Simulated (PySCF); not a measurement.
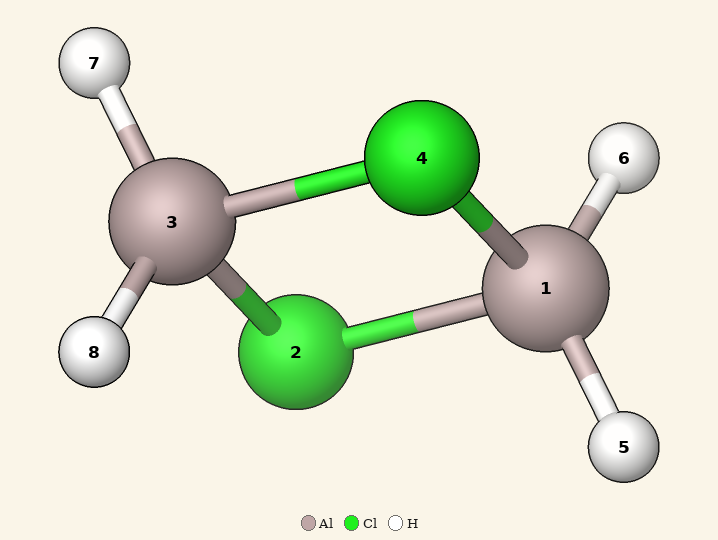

Atoms carry their numbers in the input. The computed structure is the end point of a PBE0-D3(BJ)/def2-SVP optimisation. No frequency run is at hand to confirm it as a minimum.

What are the angles Cl2–Al1–Cl4, Cl2–Al1–H5, H5–Al1–H6, Al1–Cl2–Al3?

```
      angle  degrees
Cl2–Al1–Cl4     89.4
 Cl2–Al1–H5    108.1
  H5–Al1–H6    128.2
Al1–Cl2–Al3     90.6
```

The PBE0-D3(BJ)/def2-SVP geometry optimisation behind this (8 atoms in its input) took 26 s of wall time on one thread (processor not recorded).
